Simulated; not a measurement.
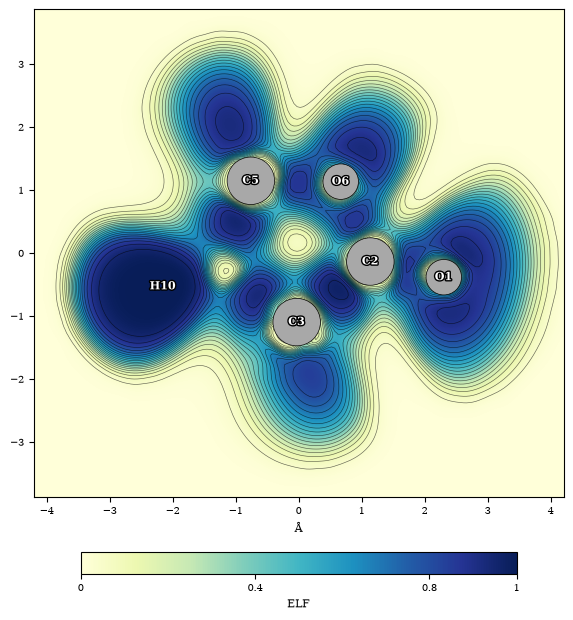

The picture shows: C4H6O2. ELF on the plane of atoms O1, C2 and O6. Grey discs cover the atomic cores.

Geometry: PBE0-D4/def2-TZVP.

These are results of an electronic-structure code, RKS PBE0-D4/def2-TZVPP, not measurements.

```yaml
atoms:
  - { symbol: O, position_ang: [-1.4402, -0.7077, 2.0696] }
  - { symbol: C, position_ang: [-0.8669, -0.3893, 1.0741] }
  - { symbol: C, position_ang: [0.6130, -0.4795, 0.7683] }
  - { symbol: C, position_ang: [0.7830, 0.4340, -0.4330] }
  - { symbol: C, position_ang: [-0.5981, 0.3605, -1.0737] }
  - { symbol: O, position_ang: [-1.5095, 0.1261, 0.0009] }
  - { symbol: H, position_ang: [0.8352, -1.5243, 0.5287] }
  - { symbol: H, position_ang: [1.1960, -0.2114, 1.6475] }
  - { symbol: H, position_ang: [0.9924, 1.4555, -0.1075] }
  - { symbol: H, position_ang: [1.5738, 0.1276, -1.1176] }
  - { symbol: H, position_ang: [-0.6764, -0.4705, -1.7823] }
  - { symbol: H, position_ang: [-0.9023, 1.2789, -1.5749] }
```

Read the bonding off the picture.

The section cuts through O, C and H sites. C–O (1.19 Å): the ELF peaks at about 0.85 between the atoms: a multiple bond. C–C (1.51 Å): the ELF peaks at about 0.95 between the atoms; a covalent bond. C–O (1.35 Å): the ELF peaks at about 0.85 between the atoms: a shared but strongly polarised pair. The ELF also peaks beside O1 and O6, away from the bonds: lone-pair regions.

A run of the PBE0-D4/def2-TZVPP single point behind this (12 atoms in its input) needed 4.8 s (wall time) on 4 threads of Arm Neoverse N1. The command was `dft run in.yaml --threads 4 --pin off --events-out ev --progress --plain --max-ram 10444MiB`. The host was shared, and the program was a development build.
